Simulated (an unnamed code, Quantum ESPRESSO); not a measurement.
# Tuning the work function of W(100), part 4 of 7

Which overlayers raise and which lower the work function of W(100), and does electronegativity predict it?

Quantum ESPRESSO 7.5; plane-wave DFT, PBE, GBRV ultrasoft pseudopotentials; geometry by the unnamed code with PAW datasets.

So far. Step 6 (Self-consistent run, Cu overlayer): More iterations help only where the error still falls; otherwise the mixing, the start or the set-up has to change. Step 7 (Relaxation with the unnamed code, Ag overlayer): The relaxation lowers the energy by 16 meV an atom. Held were the atoms numbered 1, 2 and 3; the forces quoted are those on the free ones.

## Step 8: Self-consistent run, Ag overlayer

Level of this step: plane-wave DFT, PBE, GBRV ultrasoft pseudopotentials (Quantum ESPRESSO 7.5).

Ag.esm.in

```
&control
  prefix = 'Ag.esm'
  outdir = './out'
  pseudo_dir = './pseudo'
  calculation = 'scf'
  tprnfor = .true.
/
&system
  ibrav = 0
  nat = 6
  ntyp = 2
  ecutwfc = 40
  ecutrho = 200
  occupations = 'smearing'
  smearing = 'mv'
  degauss = 0.02
  assume_isolated = 'esm'
  esm_bc = 'bc1'
/
&electrons
  conv_thr = 1e-07
  mixing_beta = 0.4
  electron_maxstep = 120
  mixing_mode = 'local-TF'
/
ATOMIC_SPECIES
  W   183.8400  w_pbe_v1.2.uspp.F.UPF
  Ag  107.8682  ag_pbe_v1.4.uspp.F.UPF
CELL_PARAMETERS angstrom
  3.16000000000000 0.00000000000000 0.00000000000000
  0.00000000000000 3.16000000000000 0.00000000000000
  0.00000000000000 0.00000000000000 25.32000000000000
ATOMIC_POSITIONS crystal
  W   0.000000000000 0.000000000000 -0.161458262689
  W   0.500000000000 0.500000000000 -0.099056998889
  W   0.000000000000 0.000000000000 -0.036655734989
  W   0.500000000000 0.500000000000 0.026568376015
  W   -0.000000000000 0.000000000000 0.086775633352
  Ag  0.500000000000 0.500000000000 0.161458262689
K_POINTS automatic
  8 8 1 0 0 0
```

Run with:

```console
OMP_NUM_THREADS=1 mpirun -n 4 pw.x -nk 4 -in Ag.esm.in > Ag.esm.out
```

Output:

```text
[banner, memory and clock lines left out]
Program PWSCF v.7.5 starts

          URL

     Message from routine setup:
     using ibrav=0 with symmetry is DISCOURAGED, use correct ibrav instead

     G-vector sticks info

     bravais-lattice index     =            0
     lattice parameter (alat)  =       5.9715  a.u.
     unit-cell volume          =    1706.2178 (a.u.)^3
     number of atoms/cell      =            6
     number of atomic types    =            2
     number of electrons       =        89.00
     number of Kohn-Sham states=           54
     kinetic-energy cutoff     =      40.0000  Ry
     charge density cutoff     =     200.0000  Ry
     scf convergence threshold =      1.0E-07
     mixing beta               =       0.4000
     number of iterations used =            8  local-TF  mixing
     Exchange-correlation=  SLA  PW   PBX  PBC
                           (   1   4   3   4   0   0   0)

     Effective Screening Medium Method
     Boundary Conditions: Vacuum-Slab-Vacuum
     total charge in unit cell        =   0.0000
     grid points for fit at edges     =        4

     celldm(1)=   5.971535  celldm(2)=   0.000000  celldm(3)=   0.000000
     celldm(4)=   0.000000  celldm(5)=   0.000000  celldm(6)=   0.000000

     crystal axes: (cart. coord. in units of alat)
               a(1) = (   1.000000   0.000000   0.000000 )
               a(2) = (   0.000000   1.000000   0.000000 )
               a(3) = (   0.000000   0.000000   8.012658 )

     reciprocal axes: (cart. coord. in units 2 pi/alat)
               b(1) = (  1.000000  0.000000  0.000000 )
               b(2) = (  0.000000  1.000000  0.000000 )
               b(3) = (  0.000000  0.000000  0.124803 )

     PseudoPot. # 1 for W  read from file:
     ./pseudo/w_pbe_v1.2.uspp.F.UPF
     Pseudo is Ultrasoft + core correction, Zval = 14.0
     Generated by new atomic code, or converted to UPF format
     Using radial grid of  923 points,  8 beta functions with:
                l(1) =   0
                l(2) =   0
                l(3) =   0
                l(4) =   1
                l(5) =   1
                l(6) =   2
                l(7) =   2
                l(8) =   3
     Q(r) pseudized with  6 coefficients,  rinner =    1.350   1.350   1.350
                                                       1.350   1.350   1.350
                                                       1.350

     PseudoPot. # 2 for Ag read from file:
     ./pseudo/ag_pbe_v1.4.uspp.F.UPF
     Pseudo is Ultrasoft + core correction, Zval = 19.0
     Generated by new atomic code, or converted to UPF format
     Using radial grid of  887 points,  6 beta functions with:
                l(1) =   0
                l(2) =   0
                l(3) =   1
                l(4) =   1
                l(5) =   2
                l(6) =   2
     Q(r) pseudized with  6 coefficients,  rinner =    1.300   1.300   1.300
                                                       1.300   1.300

     atomic species   valence    mass     pseudopotential
     W                14.00   183.84000     W ( 1.00)
     Ag               19.00   107.86820     Ag( 1.00)

      8 Sym. Ops. (no inversion) found

   Cartesian axes

     site n.     atom                  positions (alat units)
         1        W      tau(   1) = (   0.0000000   0.0000000  -1.2937099  )
         2        W      tau(   2) = (   0.5000000   0.5000000  -0.7937099  )
         3        W      tau(   3) = (   0.0000000   0.0000000  -0.2937099  )
         4        W      tau(   4) = (   0.5000000   0.5000000   0.2128833  )
         5        W      tau(   5) = (   0.0000000   0.0000000   0.6953035  )
         6        Ag     tau(   6) = (   0.5000000   0.5000000   1.2937099  )

     number of k points=    15  Marzari-Vanderbilt smearing, width (Ry)=  0.0200
                       cart. coord. in units 2pi/alat
        k(    1) = (   0.0000000   0.0000000   0.0000000), wk =   0.0312500
        k(    2) = (   0.0000000   0.1250000   0.0000000), wk =   0.1250000
        k(    3) = (   0.0000000   0.2500000   0.0000000), wk =   0.1250000
        k(    4) = (   0.0000000   0.3750000   0.0000000), wk =   0.1250000
        k(    5) = (   0.0000000  -0.5000000   0.0000000), wk =   0.0625000
        k(    6) = (   0.1250000   0.1250000   0.0000000), wk =   0.1250000
        k(    7) = (   0.1250000   0.2500000   0.0000000), wk =   0.2500000
        k(    8) = (   0.1250000   0.3750000   0.0000000), wk =   0.2500000
        k(    9) = (   0.1250000  -0.5000000   0.0000000), wk =   0.1250000
        k(   10) = (   0.2500000   0.2500000   0.0000000), wk =   0.1250000
        k(   11) = (   0.2500000   0.3750000   0.0000000), wk =   0.2500000
        k(   12) = (   0.2500000  -0.5000000   0.0000000), wk =   0.1250000
        k(   13) = (   0.3750000   0.3750000   0.0000000), wk =   0.1250000
        k(   14) = (   0.3750000  -0.5000000   0.0000000), wk =   0.1250000
        k(   15) = (  -0.5000000  -0.5000000   0.0000000), wk =   0.0312500

     Dense  grid:    81503 G-vectors     FFT dimensions: (  27,  27, 216)

     Smooth grid:    57953 G-vectors     FFT dimensions: (  25,  25, 200)

     Initial potential from superposition of free atoms

     starting charge      87.9983, renormalised to      89.0000

     negative rho (up, down):  3.209E-01 0.000E+00
     Starting wfcs are   78 randomized atomic wfcs

     Self-consistent Calculation

     iteration #  1     ecut=    40.00 Ry     beta= 0.40
     Davidson diagonalization with overlap
     c_bands:  5 eigenvalues not converged
     c_bands:  3 eigenvalues not converged
     ethr =  1.00E-02,  avg # of iterations = 14.1

     negative rho (up, down):  4.208E-01 0.000E+00

     total energy              =   -1085.70489658 Ry
     estimated scf accuracy    <     470.35811811 Ry

     iteration #  2     ecut=    40.00 Ry     beta= 0.40
     Davidson diagonalization with overlap
     ethr =  1.00E-02,  avg # of iterations =  3.3

     negative rho (up, down):  4.318E-01 0.000E+00

     total energy              =   -1088.44865540 Ry
     estimated scf accuracy    <      66.79652612 Ry

     iteration #  3     ecut=    40.00 Ry     beta= 0.40
     Davidson diagonalization with overlap
     ethr =  1.00E-02,  avg # of iterations =  1.3

     negative rho (up, down):  4.304E-01 0.000E+00

     total energy              =   -1090.69069905 Ry
     estimated scf accuracy    <      45.74871733 Ry

     iteration #  4     ecut=    40.00 Ry     beta= 0.40
     Davidson diagonalization with overlap
     ethr =  1.00E-02,  avg # of iterations =  1.2

[...]
k = 0.0000-0.5000 0.0000 (  7184 PWs)   bands (ev):

   -96.1571 -78.3640 -78.2864 -78.2734 -78.1525 -78.0666 -59.6537 -59.6223
   -59.6007 -43.1416 -43.1007 -42.8724 -42.7698 -42.6079 -42.4998 -42.4835
   -42.3177 -42.2917 -42.2822 -42.2053 -42.1969 -42.0466 -41.9892 -41.9202
   -10.1446 -10.1385  -9.7166  -9.4940  -9.1192  -8.5104  -8.5103  -8.4871
    -8.3323  -7.8422  -7.2557  -7.1330  -6.8176  -6.5577  -5.9386  -5.8394
    -5.7901  -5.5057  -4.7154  -4.4174  -4.2174  -4.1423  -3.4075  -3.2028
    -2.7828  -2.7305  -2.3675  -2.0039  -1.5276  -0.9394

          k = 0.1250 0.1250 0.0000 (  7287 PWs)   bands (ev):

   -96.1581 -78.3920 -78.3059 -78.2923 -78.1331 -78.0507 -59.6290 -59.6289
   -59.6024 -42.8843 -42.8680 -42.8281 -42.7269 -42.5841 -42.5797 -42.5628
   -42.4174 -42.4056 -42.1546 -42.1183 -42.0688 -42.0243 -41.9414 -41.9344
   -12.5089 -11.0635  -9.5564  -9.3428  -9.2952  -9.0390  -8.9162  -8.3983
    -8.3509  -8.2551  -8.1290  -8.0819  -6.8589  -6.4944  -6.0873  -5.9553
    -5.8933  -5.1475  -4.8330  -4.7441  -4.5276  -4.2419  -3.4753  -3.4108
    -3.1961  -2.6667  -2.3632  -2.0056  -1.8735  -1.7782

          k = 0.1250 0.2500 0.0000 (  7281 PWs)   bands (ev):

   -96.1576 -78.3799 -78.2979 -78.2846 -78.1395 -78.0564 -59.6391 -59.6281
   -59.6016 -42.9753 -42.9600 -42.8105 -42.7210 -42.6789 -42.5810 -42.5126
   -42.4357 -42.3981 -42.2054 -42.1113 -42.1024 -42.0129 -41.9649 -41.9517
   -11.5935 -10.4233  -9.4234  -9.1622  -8.9357  -8.7760  -8.4602  -8.3668
    -8.3395  -8.2433  -8.2159  -7.3569  -6.8156  -6.6657  -6.6369  -6.2377
    -6.1598  -5.3666  -5.3277  -4.7574  -4.4954  -4.1208  -3.6635  -3.2585
    -2.7050  -2.5309  -2.4806  -1.9935  -1.7964  -1.5145

          k = 0.1250 0.3750 0.0000 (  7253 PWs)   bands (ev):

   -96.1571 -78.3677 -78.2892 -78.2760 -78.1473 -78.0626 -59.6492 -59.6272
   -59.6007 -43.0704 -43.0406 -42.8631 -42.7424 -42.6952 -42.5283 -42.5196
   -42.4312 -42.3668 -42.2284 -42.1812 -42.0687 -42.0616 -41.9788 -41.9615
   -10.4164  -9.9449  -9.6067  -9.1186  -8.9181  -8.6990  -8.5819  -8.3996
    -8.1728  -7.9274  -7.6987  -7.2447  -7.0811  -6.6559  -6.2422  -6.2198
    -5.7415  -5.3971  -5.1017  -4.6982  -4.4450  -4.0170  -3.7764  -3.2759
    -2.8519  -2.4611  -2.3543  -1.8900  -1.3746  -1.1170

          k = 0.1250-0.5000 0.0000 (  7286 PWs)   bands (ev):

   -96.1569 -78.3627 -78.2851 -78.2721 -78.1512 -78.0653 -59.6536 -59.6269
   -59.6004 -43.1082 -43.0699 -42.8979 -42.7718 -42.6935 -42.5348 -42.4924
   -42.3735 -42.3427 -42.2889 -42.1771 -42.1269 -42.0397 -41.9953 -41.9587
    -9.8267  -9.7879  -9.5830  -9.2848  -8.9386  -8.6987  -8.5566  -8.3973
    -8.3923  -7.8127  -7.3552  -7.3054  -7.0322  -6.7556  -6.4622  -5.8621
    -5.3896  -5.2405  -4.8849  -4.2973  -4.2806  -4.1278  -3.9388  -3.2705
    -2.5558  -2.5363  -2.2842  -1.5210  -1.3664  -1.2157

          k = 0.2500 0.2500 0.0000 (  7281 PWs)   bands (ev):

   -96.1571 -78.3714 -78.2917 -78.2784 -78.1425 -78.0586 -59.6384 -59.6381
   -59.6007 -42.9568 -42.9492 -42.8938 -42.7462 -42.6917 -42.6868 -42.4854
   -42.4786 -42.4634 -42.2152 -42.1048 -42.0720 -42.0451 -42.0083 -41.9495
   -10.8458  -9.6950  -8.9879  -8.9088  -8.8783  -8.5440  -8.4479  -8.2223
    -8.0572  -8.0250  -7.7392  -7.4473  -7.1235  -7.1142  -6.8610  -6.6930
    -6.4619  -6.1218  -5.2352  -4.5330  -4.4770  -4.3306  -3.8302  -3.0564
    -2.2183  -1.9298  -1.8947  -1.7989  -1.6212  -1.3795

          k = 0.2500 0.3750 0.0000 (  7315 PWs)   bands (ev):

   -96.1566 -78.3629 -78.2850 -78.2718 -78.1461 -78.0609 -59.6485 -59.6376
   -59.5999 -43.0219 -42.9893 -42.9250 -42.7978 -42.7509 -42.5871 -42.5581
   -42.4841 -42.4609 -42.2121 -42.1403 -42.0811 -42.0578 -42.0289 -41.9745
   -10.0299  -9.3145  -9.0213  -8.9634  -8.8682  -8.6486  -8.3919  -8.3355
    -8.1888  -7.8363  -7.3612  -7.1284  -7.1048  -6.9495  -6.8602  -6.5163
    -6.2085  -5.9504  -5.0002  -4.6372  -4.2063  -4.0383  -3.5005  -2.8176
    -2.5534  -1.9829  -1.7474  -1.3099  -1.1724  -1.0003

          k = 0.2500-0.5000 0.0000 (  7344 PWs)   bands (ev):

   -96.1564 -78.3594 -78.2821 -78.2690 -78.1479 -78.0620 -59.6528 -59.6374
   -59.5995 -43.0291 -43.0209 -42.9827 -42.8108 -42.7637 -42.5779 -42.4886
   -42.4818 -42.4429 -42.3208 -42.1135 -42.0725 -42.0552 -42.0361 -42.0072
    -9.5594  -9.3257  -9.2005  -9.0149  -8.9757  -8.7138  -8.4506  -8.3045
    -8.2965  -7.9270  -7.2896  -7.1582  -7.0241  -6.9922  -6.3232  -6.1826
    -6.1530  -5.2696  -4.9534  -4.4773  -4.2508  -3.5397  -3.3957  -2.6584
    -2.5309  -2.0166  -1.8448  -1.1756  -1.0435  -0.7766

          k = 0.3750 0.3750 0.0000 (  7350 PWs)   bands (ev):

   -96.1561 -78.3581 -78.2808 -78.2676 -78.1450 -78.0593 -59.6479 -59.6477
   -59.5991 -43.0834 -43.0207 -42.9151 -42.7976 -42.7496 -42.6171 -42.5505
   -42.5484 -42.4827 -42.2392 -42.1743 -42.1409 -42.0859 -42.0264 -41.9634
    -9.8891  -9.4377  -9.1411  -9.0281  -9.0080  -8.6714  -8.1011  -7.8713
    -7.6886  -7.6674  -7.5442  -7.2598  -7.0698  -6.7395  -6.6925  -6.3837
    -6.2561  -5.9502  -4.5921  -3.7978  -3.6890  -3.5448  -3.0175  -2.5866
    -2.0969  -1.5544  -1.2735  -1.2544  -1.0532  -0.9218

          k = 0.3750-0.5000 0.0000 (  7348 PWs)   bands (ev):

   -96.1559 -78.3561 -78.2790 -78.2659 -78.1446 -78.0586 -59.6519 -59.6475
   -59.5987 -43.0940 -43.0917 -42.9030 -42.8208 -42.6960 -42.6057 -42.5689
   -42.5308 -42.4711 -42.2984 -42.2443 -42.1205 -42.1095 -41.9920 -41.9805
    -9.8208  -9.6742  -9.2530  -9.0933  -9.0143  -8.7288  -8.1236  -7.8523
    -7.7343  -7.5633  -7.4352  -7.3664  -6.9996  -6.8925  -6.4596  -6.3222
    -5.7329  -5.5759  -3.9896  -3.5769  -3.4428  -2.7369  -2.5877  -2.4038
    -1.8604  -1.6237  -1.2274  -1.0180  -0.8489  -0.6607

          k =-0.5000-0.5000 0.0000 (  7320 PWs)   bands (ev):

   -96.1557 -78.3548 -78.2777 -78.2645 -78.1432 -78.0572 -59.6515 -59.6515
   -59.5983 -43.1353 -43.1353 -42.8413 -42.8413 -42.6539 -42.5797 -42.5797
   -42.5507 -42.4672 -42.3722 -42.2530 -42.1554 -42.1554 -41.9684 -41.9684
    -9.9603  -9.8384  -9.3528  -9.0905  -9.0904  -8.7729  -8.1197  -7.7370
    -7.7370  -7.4690  -7.2969  -7.2956  -7.2956  -6.6629  -6.5125  -6.5125
    -5.1914  -5.1914  -3.1018  -3.1018  -2.3932  -2.1134  -2.0841  -2.0841
    -1.6310  -1.5070  -1.0586  -1.0421  -0.8906  -0.6818

     the Fermi energy is    -4.2758 ev

!    total energy              =   -1090.97402689 Ry
     estimated scf accuracy    <       0.00000004 Ry
     smearing contrib. (-TS)   =       0.00070098 Ry
     internal energy E=F+TS    =   -1090.97472787 Ry

     The total energy is F=E-TS. E is the sum of the following terms:
     one-electron contribution =   17301.54731285 Ry
     hartree contribution      =   -8682.39699386 Ry
     xc contribution           =    -234.81670979 Ry
     ewald contribution        =   -9475.30833708 Ry

     convergence has been achieved in  63 iterations

     negative rho (up, down):  3.314E-01 0.000E+00

     Forces acting on atoms (cartesian axes, Ry/au):

     atom    1 type  1   force =     0.00000000    0.00000000    0.05117593
     atom    2 type  1   force =     0.00000000    0.00000000   -0.05781500
     atom    3 type  1   force =     0.00000000    0.00000000    0.00645098
     atom    4 type  1   force =     0.00000000    0.00000000   -0.00083746
     atom    5 type  1   force =     0.00000000    0.00000000    0.00039640
     atom    6 type  2   force =     0.00000000    0.00000000    0.00060612

     Total force =     0.077488     Total SCF correction =     0.001039

     XML data file, charge density, pseudopotentials, collected wavefunctions

Note: The following floating-point exceptions are signalling: IEEE_DIVIDE_BY_ZERO IEEE_UNDERFLOW_FLAG
Note: The following floating-point exceptions are signalling: IEEE_DIVIDE_BY_ZERO IEEE_UNDERFLOW_FLAG
Note: The following floating-point exceptions are signalling: IEEE_DIVIDE_BY_ZERO IEEE_UNDERFLOW_FLAG
Note: The following floating-point exceptions are signalling: IEEE_DIVIDE_BY_ZERO IEEE_UNDERFLOW_FLAG
```

Numbers from this step:

```
free energy                                                    : -14843.4578 eV
Fermi energy                                                   : -4.276 eV
vacuum line at the lower end of the cell, over the Fermi level : 4.229 eV
vacuum line at the upper end of the cell, over the Fermi level : 4.323 eV
```

The potential energy, planar mean oscillates, so the rows of the table below give means over windows of 1.58 Å about each position, cut where the curve ends. Its maxima inside the range that stand out by 2 % of the span (Å: eV): -3.3: -7.99, -1.8: -8.55, -0.1: -8.22, 1.4: -8.85, 3.2: -3.06. Its minima: -4.0: -10.2, -2.5: -10.7, -0.9: -10.8, 0.7: -10.7, 2.1: -10.5, 4.1: -15.4.

Electrostatic potential energy of an electron; zero at the Fermi level. The potential energy, planar mean by z; means over each step:

```csv
z (Å),"potential energy, planar mean (eV)"
-11.87,4.23
-10.29,4.23
-8.71,4.23
-7.13,4.14
-5.55,1.56
-3.97,-8.59
-2.39,-9.54
-0.81,-9.58
0.77,-9.64
2.35,-8.30
3.93,-9.02
5.51,2.63
7.09,4.29
8.67,4.32
10.25,4.32
11.83,4.32
```

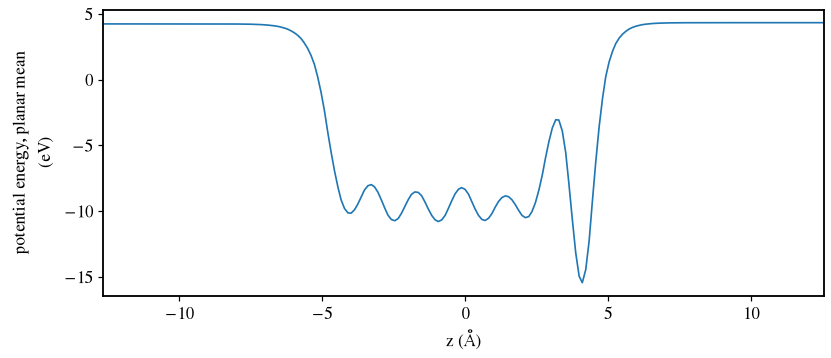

Potential energy, planar mean, plotted against z.

The covered face stands at 4.32 eV against 4.14 eV when clean.

Inside the slab this potential holds the local part of the pseudopotentials, which can be repulsive at the nuclei; only its value in the vacuum has a meaning of its own.

(Part 4 of 7 ends here.)

[Logs are printed without paths, hosts, clocks, repeated set-up lines and the standing remarks that a program may print on its own settings, such as how far it seeks lower states.]

[Hosts, paths, dates, database ids (printed as entryN), source tags and the programs' standing remarks are cut or masked in the printed files.]

[Maps of the electrostatic potential energy from the unnamed code leave out the sawtooth potential of an applied field or a dipole correction, so their vacuum need not be flat; planar profiles and work functions include it.]
